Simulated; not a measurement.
# Pair distribution of 46B₂O₃–32SiO₂–11MgO–11CaO (mol %) glass

A 46B₂O₃–32SiO₂–11MgO–11CaO (mol %) glass at 2.46 g/cm³. 137 atoms were melted at 3000 K with Guillot and Sator's pair potential (2007) with the boron terms of Wang and co-workers (2018) and cooled to 300 K at 10 K/ps; the structure is a snapshot at 300 K. g(r) compares the number of pairs at each distance with that of a uniform spread of atoms; distances are smeared by 0.09 Å. Other pairs aren't drawn.

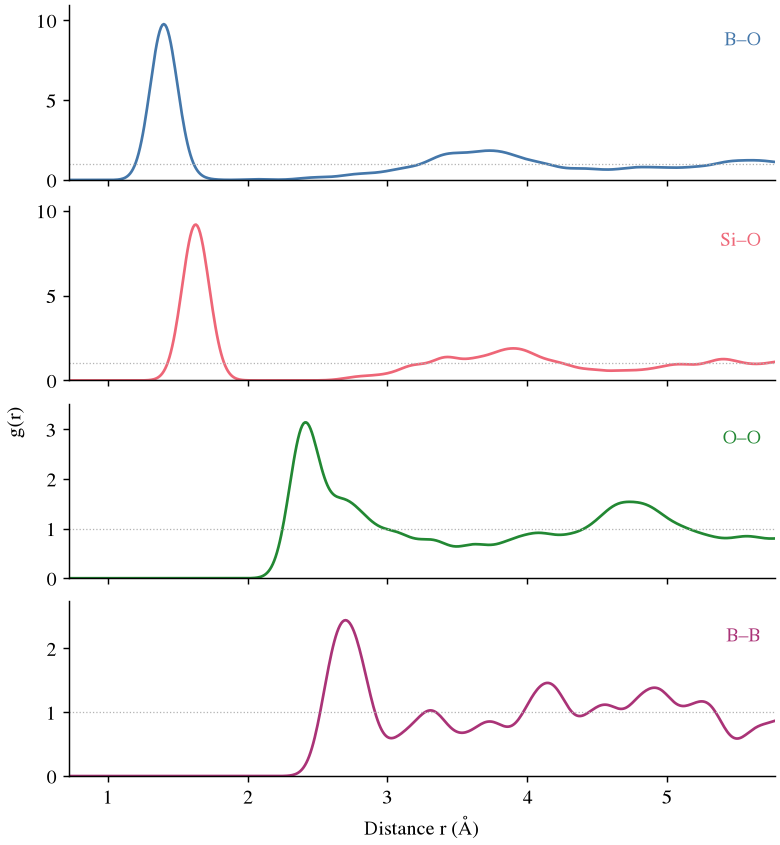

The B–O bonds average 1.42 Å, with a spread of 0.04 Å. Any cutoff between 1.66 and 2.08 Å counts the same neighbours: 3.21 for each B atom on average. The Si–O bonds average 1.64 Å, with a spread of 0.03 Å, and no Si–O pair lies between 1.73 and 2.73 Å, so neighbours can be counted without a choice of cutoff: every Si atom has four. Beyond 5.8 Å, half the width of the box, the cell's own copies would show.

Unless a measurement is named, the values are calculated.

Measured cost: 18 s on 4 threads of Arm Neoverse V2, shared host (SCF, PBE, Ca4Mg4Si12B34O83, 137 atoms, k-mesh 1×1×1, cutoff 420 eV).
